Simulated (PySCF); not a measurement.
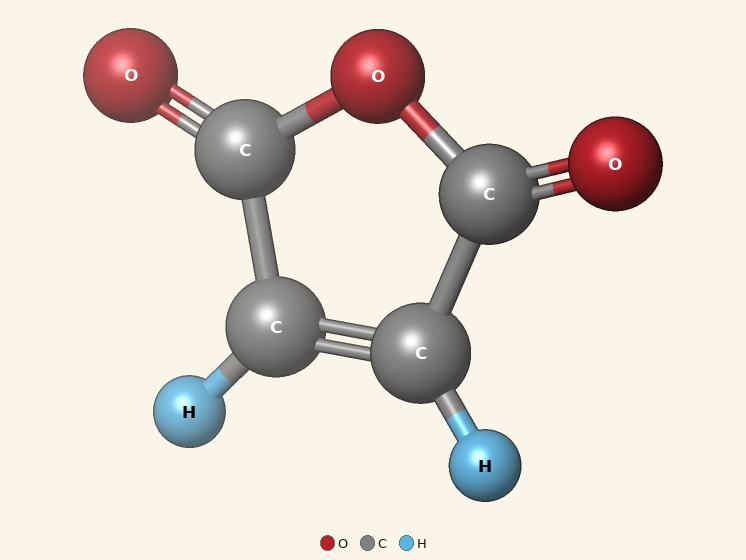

Orthographic view. Distant atoms are faded towards the background colour. The geometry was computed by an optimisation with PBE0-D3(BJ)/def2-TZVP. No frequency run is at hand to confirm it as a minimum.

Q: Write the InChI string.

A: InChI=1S/C4H2O3/c5-3-1-2-4(6)7-3/h1-2H

Time and hardware: the PBE0-D3(BJ)/def2-TZVP geometry optimisation behind this needed 3.4 min (wall time) on one thread of Arm Neoverse V1. Shared host.
